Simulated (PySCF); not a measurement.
**NMR shielding calculation of C7H11ClSi**

System: C7H11ClSi, SMILES C[Si](C)(Cl)C1C=CC=C1.
Method: GIAO PBE/pcSseg-1 NMR shielding, non-relativistic, gas phase (PySCF 2.14.0).

The geometry comes from this level: GFN2-xTB. Figures and captions count atoms from 1; the log counts them from 0 in places.

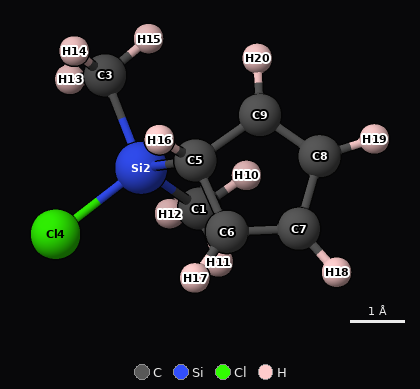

*The structure (ball-and-stick view, seen at a tilt; atoms are numbered from 1 in the order of the input).*

Bond lengths as drawn: Cl–Si 2.04 Å, C–C 1.34 to 1.48 Å, C–H 1.07 to 1.09 Å and C–Si 1.90 to 1.93 Å.

The input:
```
{"job": {"kind": "nmr", "xc": "PBE", "basis": "pcSseg-1", "pop": false}, "charge": 0, "multiplicity": 1}
C     -1.378022    -0.465036    -1.390946
Si    -1.110092    -0.235853     0.476821
C     -1.956040     1.343128     1.123998
Cl    -1.892132    -1.838743     1.469775
C      0.777818    -0.175869     0.880917
C      1.437324    -1.369810     0.300114
C      2.244315    -0.988102    -0.705558
C      2.222932     0.446242    -0.807735
C      1.400682     0.942179     0.133503
H     -0.941805     0.355757    -1.951232
H     -0.916146    -1.382878    -1.742997
H     -2.435156    -0.511653    -1.635697
H     -3.032859     1.280556     0.999968
H     -1.758842     1.500245     2.180684
H     -1.614087     2.223081     0.588868
H      0.885646    -0.097863     1.962010
H      1.246957    -2.370158     0.642442
H      2.835210    -1.629206    -1.335657
H      2.795288     1.009106    -1.524028
H      1.183862     1.975556     0.331713
```

The first line tells a small driver script what to run in PySCF; the rest is the geometry in Å.

Hardware: 1 CPU thread, shared host.

Command:
```bash
OMP_NUM_THREADS=1 python <driver script> task.json out
```

Log:
```
coarse grid: 17672 points
cycle   1  E = -1022.0972026572  dE =  9.076e-01  |g| = 8.157e-01  |ddm| = 4.215e+00
cycle   2  E = -1021.8618507038  dE =  2.354e-01  |g| = 1.240e+00  |ddm| = 1.943e+00
cycle   3  E = -1022.2688140718  dE = -4.070e-01  |g| = 1.367e-01  |ddm| = 1.364e+00
cycle   4  E = -1022.2727539121  dE = -3.940e-03  |g| = 7.258e-02  |ddm| = 2.370e-01
cycle   5  E = -1022.2739354713  dE = -1.182e-03  |g| = 3.176e-02  |ddm| = 9.202e-02
cycle   6  E = -1022.2741854937  dE = -2.500e-04  |g| = 5.550e-03  |ddm| = 3.458e-02
cycle   7  E = -1022.2741923674  dE = -6.874e-06  |g| = 2.100e-03  |ddm| = 7.910e-03
final grid: 161224 points
cycle   8  E = -1022.3445141460  dE = -4.520e-05  |g| = 1.591e-02  |ddm| = 5.459e-02
cycle   9  E = -1022.3444199724  dE =  9.417e-05  |g| = 2.467e-02  |ddm| = 3.572e-02
cycle  10  E = -1022.3445777079  dE = -1.577e-04  |g| = 2.128e-03  |ddm| = 2.354e-02
cycle  11  E = -1022.3445784149  dE = -7.070e-07  |g| = 1.249e-03  |ddm| = 3.459e-03
cycle  12  E = -1022.3445788280  dE = -4.131e-07  |g| = 2.336e-04  |ddm| = 1.304e-03
cycle  13  E = -1022.3445788423  dE = -1.427e-08  |g| = 3.956e-05  |ddm| = 3.261e-04
cycle  14  E = -1022.3445788426  dE = -2.910e-10  |g| = 1.498e-05  |ddm| = 6.250e-05
```

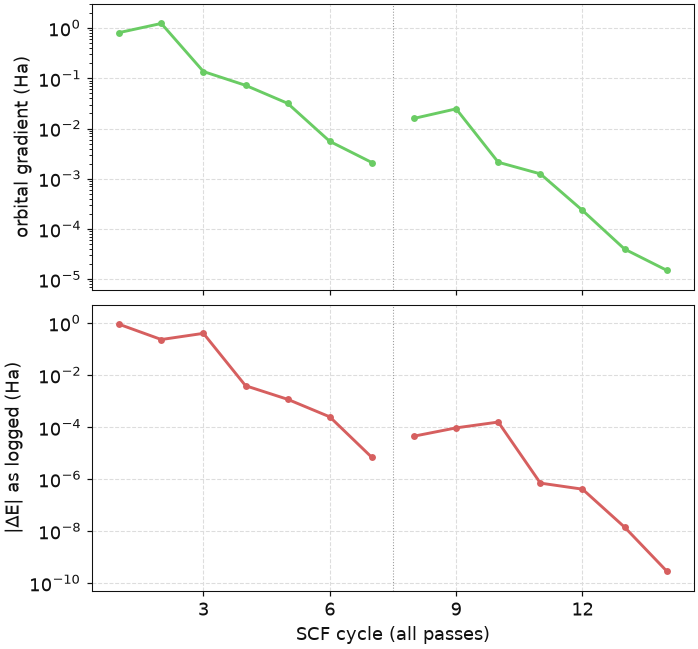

*Convergence of the self-consistent field: orbital gradient and size of the energy change against the SCF cycle. The dotted line marks the change from a coarse to the final integration grid.*

The first 7 cycles use a coarse grid, the final grid takes over at cycle 8, and the field converges after 14 cycles in all.

```
converged SCF energy = -1022.3445788426

GIAO shielding tensors (ppm)
atom      isotropic    diamagn.    paramagn.     s11        s22        s33       span
  0 C      185.548     253.691     -68.144    177.277    182.134    197.232     19.955
  1 Si     304.529     879.605    -575.076    277.824    310.706    325.056     47.232
  2 C      175.443     253.540     -78.097    161.018    175.062    190.250     29.232
  3 Cl     899.366    1149.329    -249.963    856.359    874.552    967.186    110.826
  4 C      120.673     254.197    -133.524     96.524    121.949    143.546     47.022
  5 C       42.532     255.078    -212.546    -55.352     29.529    153.419    208.771
  6 C       45.929     252.544    -206.615    -48.599     40.276    146.110    194.709
  7 C       44.651     252.240    -207.588    -49.921     38.693    145.182    195.102
  8 C       47.873     255.016    -207.143    -47.939     39.084    152.475    200.414
  9 H       31.926      32.460      -0.534     26.413     31.511     37.855     11.442
 10 H       31.649      31.477       0.172     26.655     31.304     36.988     10.333
 11 H       31.920      29.584       2.336     27.474     29.088     39.199     11.725
 12 H       31.088      29.014       2.074     26.973     28.705     37.586     10.613
 13 H       30.855      30.410       0.446     27.361     28.623     36.582      9.221
 14 H       31.360      32.242      -0.883     26.622     29.482     37.975     11.353
 15 H       27.882      31.308      -3.426     24.797     25.914     32.935      8.138
 16 H       24.797      32.621      -7.823     22.747     23.211     28.434      5.687
 17 H       24.689      31.269      -6.580     23.147     23.715     27.204      4.057
 18 H       24.720      31.621      -6.901     23.248     23.708     27.204      3.956
 19 H       25.206      33.748      -8.542     23.224     24.069     28.327      5.103
```

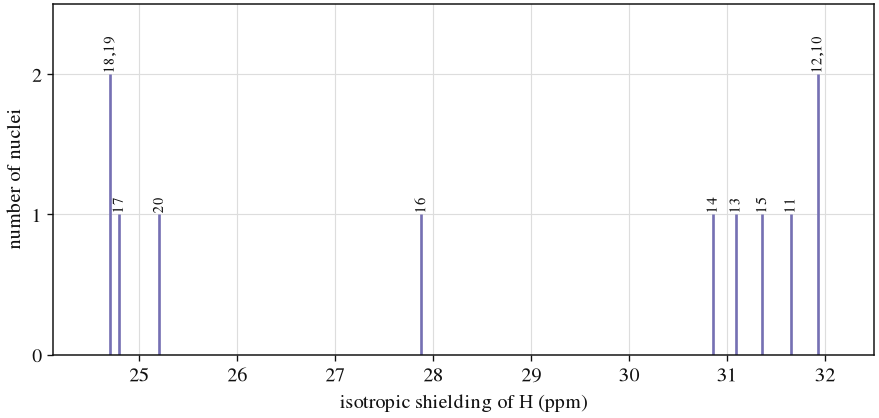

*Isotropic shieldings of the hydrogen nuclei in this fixed geometry, labelled by atom number; shielding grows to the right, so chemical shift grows to the left.*

The least shielded is H18 (24.7 ppm), the most shielded H10 (31.9 ppm).

Results in brief:

```csv
quantity,value
outcome,converged
total energy,−1022.344579 hartree
HOMO,−5.47 eV
LUMO,−1.47 eV
dipole moment,1.66 D
"isotropic shielding, C",42.5 to 185.5 ppm
"isotropic shielding, Si",304.5 ppm
"isotropic shielding, Cl",899.4 ppm
"isotropic shielding, H",24.7 to 31.9 ppm
wall time,54 s
peak memory,0.86 GiB
```

Hardware used: one thread of Arm Neoverse V2. The machine was shared with other jobs.
